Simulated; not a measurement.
# Single-point calculation of MgO

System: MgO (slab, 4 atoms in the cell).
Method: DFT, LDA, dispersion d3bj, plane waves, PAW, no spin polarisation.

Figures and captions count atoms from 1; the log counts them from 0 in places.

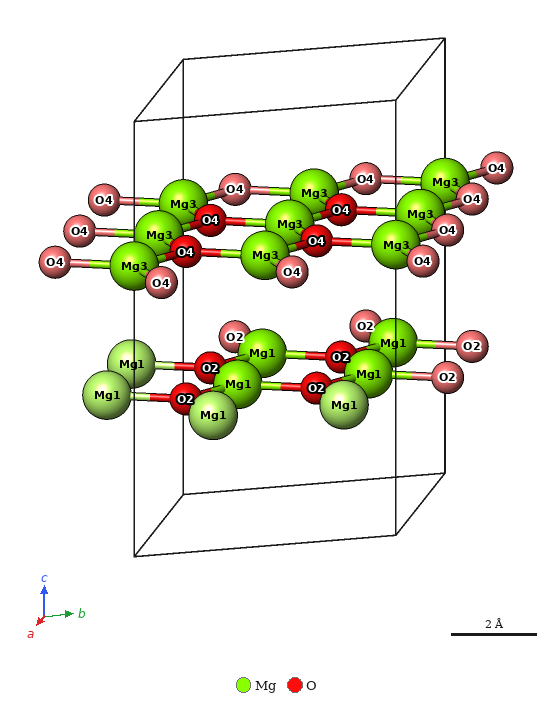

*The structure (ball-and-stick view of the 2 × 2 repeat of the cell, with the vacuum cut short, seen slightly off an axis; neighbours outside the cell are drawn fainter; atoms are numbered from 1 in the order of the input).*

## Input
```yaml
crystal:
  lattice:
    - [3.2942177689, 0.0, 0.0]
    - [-1.6471088845, 2.8528762735, 0.0]
    - [0.0, 0.0, 32.6]
  atoms:
    - { symbol: Mg, position: [0.3333333333, 0.6666666667, 0.4454504119] }
    - { symbol: O, position: [0.6666666667, 0.3333333333, 0.4450222077] }
    - { symbol: Mg, position: [0.0, 0.0, 0.5545495881] }
    - { symbol: O, position: [0.6666666667, 0.3333333333, 0.5549777923] }
  periodic: [true, true, false]
kpoints:
  mp_grid: { grid: [10, 10, 1] }
hamiltonian:
  xc: lda
  dispersion: d3bj
scf:
  occupations: { method: gaussian, width: 0.02 }
output:
  forces: true
  eigenvalues: true
  stress: true
accuracy: low
```

Command:
```bash
dft run input.yaml --threads 1 --pin off --max-ram 2560MiB --backend cpu --events-out ev --progress --plain --runs-dir out
```

## What the program printed
```
Warning: the engine holds no damping parameters fitted to this dispersion correction and functional, so the run takes those fitted to pbe (hamiltonian.dispersion, under Limitations)
Engine: dft, x86_64-unknown-linux-gnu
Pseudopotentials: kind: paw
Pseudopotential: Mg, paw, valence charge 10, recommended cutoff 420 eV (normal), Mg.paw
Pseudopotential: O, paw, valence charge 6, recommended cutoff 420 eV (normal), O.paw
Functional definition: SPW92
  exchange = slater_x
  correlation = pw_c
Crystal: 4 atoms, lattice volume = 306.375 Å³
Basis set: ecut = 420 eV, 6121 PW (Γ)
Bands: 20, of which v1, the nominal top of the filled ones, is band 16 counted from 1 (15 counted from 0)
Symmetry: 12 space group operations
Space group: P-3m1 (ITA 164), of the structure as read, at distance tolerance 6.7e-5 Å
k-points: 14 of 100
Non-local potential: Mg, projectors of the file, l = 0: 3, l = 1: 2, l = 2: 1
Non-local potential: O, projectors of the file, l = 0: 2, l = 1: 2, l = 2: 1
PAW form: soft (Blöchl's): semilocal exchange-correlation on the pseudo side does not see the compensation charge
PAW frozen core: Mg, regenerated for the run's functional, and the local potential with it (the file was generated under x = pbe(κ = 0.804, μ = 0.2195149727645171), c = pbe(β = 0.06672455060314922))
PAW frozen core: O, regenerated for the run's functional, and the local potential with it (the file was generated under x = pbe(κ = 0.804, μ = 0.2195149727645171), c = pbe(β = 0.06672455060314922))
PAW one-centre angular grid: Mg, 110 points (default); XC on 64 Gauss nodes
PAW one-centre angular grid: O, 110 points (default); XC on 64 Gauss nodes
Initial density: superposition of atomic densities (neutral atoms: chi_scale 0, normalization atom), corrected by the library's trained network
Initial wavefunctions: pseudopotential atomic-orbital guess
Functional: x = slater, c = lda
SCF iter   1: F=—  HF=-4918.080011 eV  |F-HF|=—  |Δ(HF+E_count)|=         —  Δρ=5.95e-3  dr2=1.02e-1  ethr=1.77e-3  ⟨swp⟩=9.7  Hψ=1748  notcnv=0
preconditioner: auto → Resta (q_TF=auto, 1.872 Å⁻¹)  ε∞=1.6  [insulator: Δε(μ)=2.518 eV  Ē_g=10.883 eV  σ=0.020 eV  W_gap=1.00  n_scr=18 (ndim 8)  ℏωp=8.5 eV  f_vac=0.770  D(μ)=0.00/eV (n_scr^D=0)  ε∞_Penn≈1.6  vacuum switching on, ρ_ref=8.6e-3 e/Å³]
SCF iter   2: F=—  HF=-4918.054915 eV  |F-HF|=—  |Δ(HF+E_count)|=   2.51e-2  Δρ=3.87e-3  dr2=2.89e-2  ethr=3.18e-4  ⟨swp⟩=3.4  Hψ=643  notcnv=0
SCF iter   3: F=—  HF=-4918.047268 eV  |F-HF|=—  |Δ(HF+E_count)|=   7.65e-3  Δρ=8.27e-4  dr2=1.47e-3  ethr=9.04e-5  ⟨swp⟩=2.6  Hψ=479  notcnv=0
SCF iter   4: F=—  HF=-4918.046916 eV  |F-HF|=—  |Δ(HF+E_count)|=   3.53e-4  Δρ=2.36e-4  dr2=7.50e-5  ethr=4.59e-6  ⟨swp⟩=3.1  Hψ=648  notcnv=0
SCF iter   5: F=—  HF=-4918.046950 eV  |F-HF|=—  |Δ(HF+E_count)|=   3.39e-5  Δρ=6.68e-5  dr2=1.11e-5  ethr=2.34e-7  ⟨swp⟩=3.0  Hψ=499  notcnv=0
SCF iter   6: F=—  HF=-4918.046950 eV  |F-HF|=—  |Δ(HF+E_count)|=   5.32e-7  Δρ=1.43e-5  dr2=4.34e-7  ethr=3.46e-8  ⟨swp⟩=2.6  Hψ=442  notcnv=0
SCF iter   7: F=-4918.046950 eV  HF=-4918.046950 eV  |F-HF|=5.14e-8  |Δ(HF+E_count)|=   4.09e-8  Δρ=4.94e-6  dr2=5.84e-8  ethr=3.13e-10  ⟨swp⟩=11.1  Hψ=1502  notcnv=0
SCF 1 converged in 7 iterations: F = -4918.046950 eV  dr2 = 5.84e-8
  greatest PAW one-centre occupation: 1.001 electrons in one spin orbital (limit 2), on the Mg atom at site 2 (counted from 0), in its partial waves of l = 1
SCF converged after 7 iterations
Free energy (F): -4918.046950 eV
Harris-Foulkes:  -4918.046950 eV  (|F-HF|=5.14e-8)
Internal energy: -4918.046950 eV  (E = F + TS)
E sigma→0 (E₀):  -4918.046950 eV
Fermi energy:    -4.430521 eV
--- Per-component energies (eV) ---
  E_band       = -1010.583127
  E_kinetic    = 502.544965
  E_local      = -64065.018236  (includes V_loc(G=0)·N_el)
  E_nonlocal   = 292.068997
  E_hartree    = 31325.041465
  E_xc         = -203.280912
  E_vxc        = -262.288013  (∫ρ·V_xc dr)
  E_paw        = -835.570189  (= ΣΔE_a)
  E_vpaw       = -127.956664  (= ΣTr[D̂ρ^β])
  E_aug_tail   = 0.005030  (compensation charges beyond the density's cutoff)
  E_ewald      = 28066.132996
  E_disp       = -0.465866  (pairwise vdW)
  E_core_change = 0.494802  (= ΣΔE_core)
  E_smearing   = -0.000000  (= −TS)
  E_closure    = -0.000000  (closes the sum)
  Σ components = -4918.046950   (vs F -4918.046950, Δ=0.00e0)
--- Forces (eV/Å), atoms counted from 1 ---
  atom   1  Mg    -0.00000000     0.00000000     0.05250798
  atom   2  O      0.00000000    -0.00000000     0.04599077
  atom   3  Mg     0.00000000    -0.00000000    -0.05250798
  atom   4  O     -0.00000000     0.00000000    -0.04599077
  max |Σ_I F_I| component: 1.39e-17 eV/Å
--- 2D stress c σ (N/m, compression-positive) ---
       -4.639789      -0.000000       0.000000
       -0.000000      -4.639789      -0.000000
        0.000000       0.000000       0.000000
  P = ½ c Tr σ = -4.6398 N/m
--- Band table (eV; the first three rows and the last of 14) ---
  k-point 0: bands = ["-77.2062", "-77.2062", "-44.7608", "-44.7598", "-44.5723", "-44.5723", "-44.5722", "-44.5722", "-21.0677", "-21.0106", "-7.4159", "-6.5456", "-6.3513", "-6.3513", "-6.3192", "-6.3192", "-3.0769", "-1.6483 (-1.6482°)", "-0.4318", "0.1615"]
  k-point 1: bands = ["-77.2061", "-77.2060", "-44.7605", "-44.7596", "-44.5754", "-44.5754", "-44.5730", "-44.5729", "-21.0241", "-20.9686", "-7.3396", "-6.6393", "-6.6137", "-6.4384", "-6.3752", "-6.3410", "-2.7330", "-1.4081 (-1.4080°)", "-0.3133", "0.3621"]
  k-point 2: bands = ["-77.2056", "-77.2056", "-44.7598", "-44.7590", "-44.5837", "-44.5837", "-44.5749", "-44.5748", "-20.9081", "-20.8568", "-7.3538", "-7.1461", "-7.0086", "-6.4366", "-6.3977", "-6.3037", "-1.9388", "-0.8059 (-0.8059°)", "-0.0102", "0.9419"]
  k-point 13: bands = ["-77.2042", "-77.2042", "-44.7574", "-44.7573", "-44.6008", "-44.6006", "-44.5887", "-44.5887", "-20.5404", "-20.5034", "-7.9648", "-7.8009", "-7.4922", "-7.3655", "-6.2149", "-5.7844", "1.1750", "2.0892", "2.4454", "2.5258"]
  ° read free of the cell's end (the report's vacuum.weakly_bound_levels)
```

## Summary

```tsv
quantity	value
outcome	converged
electrons treated	32
free energy	−4918.0470 eV
Fermi energy	−4.431 eV
gap on the k-point mesh	2.71 eV
largest force (length of the vector)	0.053 eV/Å
hardware	1 thread of Intel Xeon (Sapphire Rapids), 176 GiB of memory available, shared host
wall time	4.9 s
peak memory	0.45 GiB
```

Settings chosen away from the usual ones: accuracy set to low; hamiltonian.xc set to lda (from pbe); kpoints.mp_grid.grid set to [10, 10, 1] (from [12, 12, 1]); basis.ecutwfc removed. These settings are looser than, or depart from, a standard set-up, so the numbers are not reference values for this system. Notes on the run: the dispersion correction has no parameters fitted for this combination and takes those fitted for PBE. The input asks for low accuracy.
